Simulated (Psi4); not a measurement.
# A workflow on HNO2 (nitrous acid)

Aim: a structure relaxation (CAM-B3LYP/3-21G), then the harmonic vibrations, then a single-point energy (CCSD(T)/cc-pVTZ) of HNO2 (nitrous acid). 

The results are computed with Psi4 1.11.

## (1) The structure to begin with

The species is HNO2 (4 atoms), meant as a singlet with charge 0. SMILES: `O=NO`. The shape is that of a GFN2-xTB optimisation. The run starts from this shape.

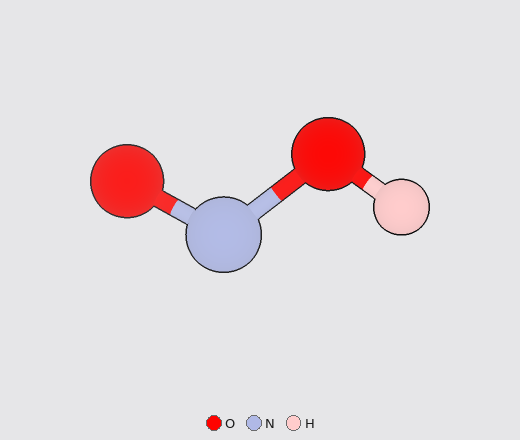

Viewed from a chosen angle; oxygen red, nitrogen light blue, hydrogen pink.

## (2) A structure relaxation at CAM-B3LYP/3-21G (density fitting) (run 1)

Contents of hno2.xyz:

```xyz
4
HNO2
O      0.424700     0.045690     1.471310
N      0.319310    -0.411420     0.387280
O     -0.357270     0.415910    -0.505360
H     -0.386730    -0.050180    -1.353230
```

Contents of calc.py:

```python
import psi4

psi4.set_memory('1600 MB')
psi4.set_num_threads(1)
psi4.core.set_output_file('output.dat', False)

with open('hno2.xyz') as f:
    atoms = ''.join(f.readlines()[2:])
geom = psi4.geometry('0 1\n' + atoms + '')

psi4.set_options({
    'geom_maxiter': 60,
})

e, wfn = psi4.optimize('cam-b3lyp/3-21G', return_wfn=True)
print(f'total energy {e:.8f} hartree = {e * 27.211386:.5f} eV')
print(geom.to_string(dtype='xyz', units='Angstrom'))
for k, v in sorted(psi4.core.scalar_variables().items()):
    print(f'{k:45s} {v:18.10f}')
```

The run is started by

```sh
$ python calc.py
```

output.dat:

```text
gradient() will perform analytic gradient computation.

   => Loading Basis Set <=

    Name: 3-21G
    Role: ORBITAL
    Keyword: BASIS

         ---------------------------------------------------------
                                   SCF
                              RKS Reference
                        1 Threads,   1525 MiB Core
         ---------------------------------------------------------

  ==> Geometry <==

    Molecular point group: c1
    Full point group: C1

    Geometry (in Angstrom), charge = 0, multiplicity = 1:

       Center              X                  Y                   Z               Mass
    ------------   -----------------  -----------------  -----------------  -----------------
         O            0.314912286751     0.012253598501     1.056219001955    15.994914619570
         N            0.209522286751    -0.444856401499    -0.027810998045    14.003074004430
         O           -0.467057713249     0.382473598501    -0.920450998045    15.994914619570
         H           -0.496517713249    -0.083616401499    -1.768320998045     1.007825032230

  Running in c1 symmetry.

  Rotational constants: A =      3.40970  B =      0.41447  C =      0.36955 [cm^-1]
  Rotational constants: A = 102220.17443  B =  12425.55876  C =  11078.84916 [MHz]
  Nuclear repulsion =   69.815417064955625

  Charge       = 0
  Multiplicity = 1
  Electrons    = 24
  Nalpha       = 12
  Nbeta        = 12

  ==> Algorithm <==

  SCF Algorithm Type is DF.
  DIIS enabled.
  MOM disabled.
  Fractional occupation disabled.
  Guess Type is SAD.
  Energy threshold   = 1.00e-08
  Density threshold  = 1.00e-08
  Integral threshold = 1.00e-12

  ==> Primary Basis <==

  Basis Set: 3-21G
    Blend: 3-21G
    Number of shells: 17
    Number of basis functions: 29
    Number of Cartesian functions: 29
    Spherical Harmonics?: false
    Max angular momentum: 1

  ==> DFT Potential <==

   => LibXC <=

    Version 7.1.2

   => Composite Functional: CAM-B3LYP <=

    CAM-B3LYP Hyb-GGA Exchange-Correlation Functional

    Deriv               =              1
    GGA                 =           TRUE
    Meta                =          FALSE

    Exchange Hybrid     =           TRUE
    MP2 Hybrid          =          FALSE

   => Exchange Functionals <=

    0.3500         Becke 88 [omega = 0.3300]
    0.4600   Short-range recipe for B88 functional - erf [omega = 0.3300]

   => Exact (HF) Exchange <=

    0.4600            HF,LR [omega = 0.3300]
    0.1900               HF

   => Correlation Functionals <=

    0.1900   Vosko, Wilk & Nusair (VWN5)
    0.8100   Lee, Yang & Parr

   => LibXC Density Thresholds  <==

    XC_HYB_GGA_XC_CAM_B3LYP:  1.00E-14

   => Molecular Quadrature <=

    Radial Scheme          =       TREUTLER
    Pruning Scheme         =           NONE
    Nuclear Scheme         =       TREUTLER

    Blocking Scheme        =         OCTREE
    BS radius alpha        =              1
    Pruning alpha          =              1
    Radial Points          =             75
    Spherical Points       =            302
    Total Points           =          85594
    Total Blocks           =            698
    Max Points             =            256
    Max Functions          =             29
    Weights Tolerance      =       1.00E-15

   => Loading Basis Set <=

    Name: (3-21G AUX)
    Role: JKFIT
    Keyword: DF_BASIS_SCF

  ==> Integral Setup <==

  DFHelper Memory: AOs need 0.007 GiB; user supplied 1.057 GiB.
  SCF_SUBTYPE=INCORE selected. In-core MEM_DF algorithm will be used.
  Using in-core AOs.

  ==> MemDFJK: Density-Fitted J/K Matrices <==

    J tasked:                   Yes
    K tasked:                   Yes
    wK tasked:                  Yes
    Omega:                3.300E-01
    Memory [MiB]:              1081
    Algorithm:                 Core
    Schwarz Cutoff:           1E-12
    Mask sparsity (%):       0.4756
    Fitting Condition:        1E-10

   => Auxiliary Basis Set <=

  Basis Set: (3-21G AUX)
    Blend: DEF2-UNIVERSAL-JKFIT
    Number of shells: 81
    Number of basis functions: 299
    Number of Cartesian functions: 299
    Spherical Harmonics?: false
    Max angular momentum: 4

  Cached 100.0% of DFT collocation blocks in 0.061 [GiB].

  Minimum eigenvalue in the overlap matrix is 3.0059955125E-02.
  Reciprocal condition number of the overlap matrix is 9.7097775893E-03.
    Using symmetric orthogonalization.

  ==> Pre-Iterations <==

  SCF Guess: Superposition of Atomic Densities via on-the-fly atomic UHF (no occupation information).

   -------------------------
    Irrep   Nso     Nmo
   -------------------------
     A         29      29
   -------------------------
    Total      29      29
   -------------------------

  ==> Iterations <==

                           Total Energy        Delta E     RMS |[F,P]|

[... 2 lines left out ...]
   @DF-RKS iter   2:  -204.26695309157543    8.56691e-02   2.53085e-02 ADIIS/DIIS
[... 4 lines left out ...]
   @DF-RKS iter   7:  -204.44689295422128   -4.21022e-07   6.07608e-06 DIIS
[... 4 lines left out ...]
  Energy and wave function converged.
[... 37 lines left out ...]
    Two-Electron Energy =                 161.8518406608251041
[... 18 lines left out ...]
 Dipole X            :          0.3438635           -0.4668098           -0.1229463
[... 125 lines left out ...]
	Measures of convergence in internal coordinates in au.
[... 132 lines left out ...]
   @DF-RKS iter   0:  -204.37442934813595   -2.04374e+02   6.22860e-03
[... 4 lines left out ...]
   @DF-RKS iter   5:  -204.45290548643786   -2.62245e-06   6.45170e-05 DIIS
[... 4 lines left out ...]
   @DF-RKS iter  10:  -204.45290693277224   -2.87059e-12   7.79586e-09 DIIS
[... 18 lines left out ...]
    One-Electron Energy =                -415.8622020475601744
[... 4 lines left out ...]
    Total Energy =                       -204.4529069327722368
[... 106 lines left out ...]
	                                 ==> Convergence Check <==
[... 107 lines left out ...]
                           Total Energy        Delta E     RMS |[F,P]|
[... 5 lines left out ...]
   @DF-RKS iter   4:  -204.45371156589493   -6.72230e-06   1.04302e-04 ADIIS/DIIS
[... 4 lines left out ...]
   @DF-RKS iter   9:  -204.45371572371243   -1.25880e-10   6.85602e-08 DIIS
[... 15 lines left out ...]
  @DF-RKS Final Energy:  -204.45371572371977
[... 7 lines left out ...]
    Empirical Dispersion Energy =           0.0000000000000000
[... 18 lines left out ...]
 Dipole Z            :          0.8805899           -1.6920941           -0.8115042
[... 98 lines left out ...]
	  Convergence Criteria     1.00e-06 *    3.00e-04 *             o    1.20e-03 *             o
[... 90 lines left out ...]
   @DF-RKS iter   2:  -204.45402960625961    2.22809e-05   4.16498e-04 ADIIS/DIIS
[... 4 lines left out ...]
   @DF-RKS iter   7:  -204.45407994723305   -1.61410e-08   8.15522e-07 DIIS
[... 10 lines left out ...]
    Final Occupation by Irrep:
[... 12 lines left out ...]
    DFT Exchange-Correlation Energy =     -17.8299527529014306
[... 18 lines left out ...]
 Dipole Y            :         -0.3082020           -0.0920290           -0.4002310
[... 97 lines left out ...]
	   Step    Total Energy     Delta E     Max Force     RMS Force      Max Disp      RMS Disp
[... 91 lines left out ...]
   @DF-RKS iter   1:  -204.45266908732432   -1.05786e-02   6.97234e-04 ADIIS/DIIS
[... 4 lines left out ...]
   @DF-RKS iter   6:  -204.45344554072051   -3.10888e-06   1.65774e-05 DIIS
[... 4 lines left out ...]
   @DF-RKS iter  11:  -204.45344615513790   -3.18323e-12   8.32901e-09 DIIS
[... 18 lines left out ...]
    One-Electron Energy =                -413.5842882390588215
[... 4 lines left out ...]
    Total Energy =                       -204.4534461551378968
[... 106 lines left out ...]
	                                 ==> Convergence Check <==
[... 95 lines left out ...]
                           Total Energy        Delta E     RMS |[F,P]|
[... 5 lines left out ...]
   @DF-RKS iter   4:  -204.45409761072432   -6.47083e-05   9.00406e-05 DIIS
[... 4 lines left out ...]
   @DF-RKS iter   9:  -204.45410784611892   -6.37766e-09   1.95912e-07 DIIS
[... 10 lines left out ...]
    Final Occupation by Irrep:
[... 12 lines left out ...]
    DFT Exchange-Correlation Energy =     -17.8311393021302003
[... 18 lines left out ...]
 Dipole Y            :         -0.3112643           -0.0964161           -0.4076804
[... 97 lines left out ...]
	   Step    Total Energy     Delta E     Max Force     RMS Force      Max Disp      RMS Disp
[... 91 lines left out ...]
   @DF-RKS iter   1:  -204.45411484986275    2.07715e-03   9.26275e-05 DIIS
[... 4 lines left out ...]
   @DF-RKS iter   6:  -204.45412034772158   -2.41087e-08   1.30787e-06 DIIS
[... 4 lines left out ...]
  Energy and wave function converged.
[... 18 lines left out ...]
    Two-Electron Energy =                 159.5812322629514028
[... 18 lines left out ...]
 Dipole X            :          0.4233746           -0.4639558           -0.0405813
[... 93 lines left out ...]
	Measures of convergence in internal coordinates in au.
[... 95 lines left out ...]
   @DF-RKS iter   0:  -204.45439016827865   -2.04454e+02   8.69666e-05
[... 4 lines left out ...]
   @DF-RKS iter   5:  -204.45412040297549   -3.74999e-09   9.49683e-07 DIIS
[... 4 lines left out ...]
  Energy and wave function converged.
[... 16 lines left out ...]
    Virtual:

      13A     -0.030533    14A      0.118560    15A      0.167998
      16A      0.388638    17A      0.957957    18A      1.071541
      19A      1.093436    20A      1.148099    21A      1.432633
      22A      1.484764    23A      1.522715    24A      1.555440
      25A      1.632575    26A      1.772274    27A      1.983082
      28A      2.837018    29A      2.964029

    Final Occupation by Irrep:
              A
    DOCC [    12 ]
    NA   [    12 ]
    NB   [    12 ]

  @DF-RKS Final Energy:  -204.45412040451120

   => Energetics <=

    Nuclear Repulsion Energy =             67.4159341410090889
    One-Electron Energy =                -413.6220410070002345
    Two-Electron Energy =                 159.5844439514747819
    DFT Exchange-Correlation Energy =     -17.8324574899948338
    Empirical Dispersion Energy =           0.0000000000000000
    VV10 Nonlocal Energy =                  0.0000000000000000
    Total Energy =                       -204.4541204045112011

Computation Completed

Properties will be evaluated at   0.000000,   0.000000,   0.000000 [a0]

Properties computed using the SCF density matrix

 Multipole Moments:

 ------------------------------------------------------------------------------------
     Multipole            Electronic (a.u.)      Nuclear  (a.u.)        Total (a.u.)
 ------------------------------------------------------------------------------------

 L = 1.  Multiply by 2.5417464519 to convert [e a0] to [Debye]
 Dipole X            :          0.4237344           -0.4629541           -0.0392197
 Dipole Y            :         -0.3141987           -0.0938698           -0.4080685
 Dipole Z            :          0.8878783           -1.6744662           -0.7865879
 Magnitude           :                                                    0.8870054

 ------------------------------------------------------------------------------------

	total time  =          1 seconds =       0.02 minutes

         ------------------------------------------------------------
                                   SCF GRAD
         ------------------------------------------------------------

  ==> Geometry <==

    Molecular point group: c1
    Full point group: C1

    Geometry (in Angstrom), charge = 0, multiplicity = 1:

       Center              X                  Y                   Z               Mass
    ------------   -----------------  -----------------  -----------------  -----------------
         O            0.319102025224     0.013003096576     1.070904668319    15.994914619570
         N            0.234396037201    -0.491368416174    -0.020600461261    14.003074004430
         O           -0.493294811795     0.423721531314    -0.940279334450    15.994914619570
         H           -0.492214710744    -0.103891882905    -1.786888816258     1.007825032230

  Nuclear repulsion =   67.415934141009089

   => Molecular Quadrature <=

    Radial Scheme          =       TREUTLER
    Pruning Scheme         =           NONE
    Nuclear Scheme         =       TREUTLER

    Blocking Scheme        =         OCTREE
    BS radius alpha        =              1
    Pruning alpha          =              1
    Radial Points          =             75
    Spherical Points       =            302
    Total Points           =          85665
    Total Blocks           =            694
    Max Points             =            256
    Max Functions          =             29
    Weights Tolerance      =       1.00E-15

  -Total Gradient:
     Atom            X                  Y                   Z
    ------   -----------------  -----------------  -----------------
       1       -0.000022938638     0.000045990071     0.000000011738
       2       -0.000011835823     0.000019493397    -0.000009051554
       3        0.000002992514    -0.000021697378    -0.000026524540
       4        0.000005112026    -0.000002710050     0.000014013852

	total time  =          0 seconds =       0.00 minutes

    			-----------------------------------------

    			 OPTKING 3.0: for geometry optimizations

    			        with contributions from

    			-----------------------------------------

	                            ===> Fragment 1 <==

	 Z (Atomic Numbers)          Masses                          Geom
	       8.000000            15.994915          0.60301543  0.02457229  2.02371653
	       7.000000            14.003074          0.44294432 -0.92855173 -0.03892923
	       8.000000            15.994915         -0.93219209  0.80071765 -1.77687042
	       1.000000             1.007825         -0.93015100 -0.19632721 -3.37673048

	 - Coordinate -           - BOHR/RAD -       - ANG/DEG -
	 R(1,2)           =         2.277845           1.205383
	 R(2,3)           =         2.811016           1.487526
	 R(3,4)           =         1.885114           0.997559
	 B(1,2,3)         =         1.914332         109.683159
	 B(2,3,4)         =         1.770937         101.467219
	 D(1,2,3,4)       =        -3.141570        -179.998686

	        --- Internal Coordinate Step in ANG or DEG, aJ/ANG or AJ/DEG ---
	-------------------------------------------------------------------------------
	           Coordinate      Previous         Force          Change          New
	           ----------      --------        ------          ------        ------
	               R(1,2)       1.20538       -0.00004       -0.00001       1.20537
	               R(2,3)       1.48753        0.00012        0.00004       1.48757
	               R(3,4)       0.99756        0.00021        0.00003       0.99759
	             B(1,2,3)     109.68316        0.00000        0.00154     109.68470
	             B(2,3,4)     101.46722       -0.00000       -0.00215     101.46507
	           D(1,2,3,4)    -179.99869       -0.00000       -0.00131    -180.00000
	-------------------------------------------------------------------------------

	                                 ==> Convergence Check <==

	Measures of convergence in internal coordinates in au.

	Criteria marked as inactive (o), active & met (*), and active & unmet ( ).

	----------------------------------------------------------------------------------------------
	   Step    Total Energy     Delta E     Max Force     RMS Force      Max Disp      RMS Disp
	----------------------------------------------------------------------------------------------
	  Convergence Criteria     1.00e-06 *    3.00e-04 *             o    1.20e-03 *             o
	----------------------------------------------------------------------------------------------
	     8    -204.45412040   -4.99e-08 *    2.57e-05 *    1.34e-05 o    7.60e-05 *    4.40e-05 o  ~
	----------------------------------------------------------------------------------------------

Next Geometry in Ang
	Fragment 1 (Ang)

	    O   0.3191172180   0.0129866455   1.0709196773
	    N   0.2343949624  -0.4913613888  -0.0205832029
	    O  -0.4933146412   0.4237482260  -0.9402927319
	    H  -0.4922089994  -0.1039091538  -1.7869076862

    Final optimized geometry and variables:
    Molecular point group: c1
    Full point group: C1

    Geometry (in Angstrom), charge = 0, multiplicity = 1:

    O            0.319102025224     0.013003096576     1.070904668319
    N            0.234396037201    -0.491368416174    -0.020600461261
    O           -0.493294811795     0.423721531314    -0.940279334450
    H           -0.492214710744    -0.103891882905    -1.786888816258

[set-up sections that repeat, and orbital energies of the middle runs, are left out above]
```

Wall time 12 s (1 thread of INTEL XEON PLATINUM 8581C at 2.30GHz (Emerald Rapids), shared host); peak memory 0.3 GiB.

Step by step:

| step | energy from the first frame kept (eV) | largest force (eV/Å) |
| --- | --- | --- |
| 0 | 0.0000 | 3.8716 |
| 1 | -0.1636 | 1.0063 |
| 2 | -0.1857 | 0.8784 |
| 3 | -0.1956 | 0.3065 |
| 4 | -0.1783 | 0.2100 |
| 5 | -0.1963 | 0.1512 |
| 6 | -0.1967 | 0.0218 |
| 7 | -0.1967 | 0.0026 |

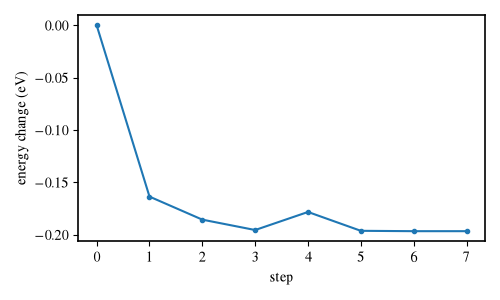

Energy along the run.

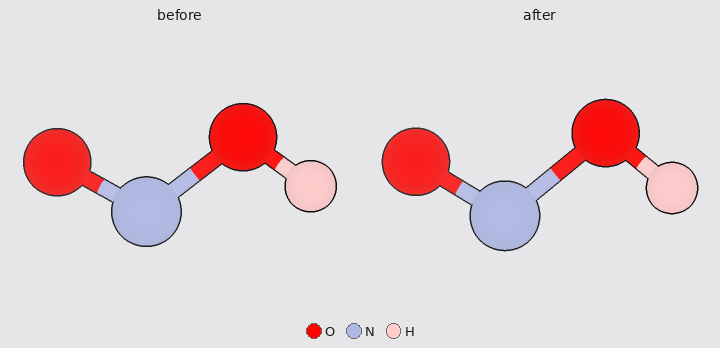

Before and after, at one scale.

After the run. Bond lengths: O1–N2 1.205 Å, N2–O3 1.488 Å, O3–H4 0.998 Å. Angles: O1–N2–O3 109.7°, N2–O3–H4 101.5°.

(Continued in part 2 of 2.)
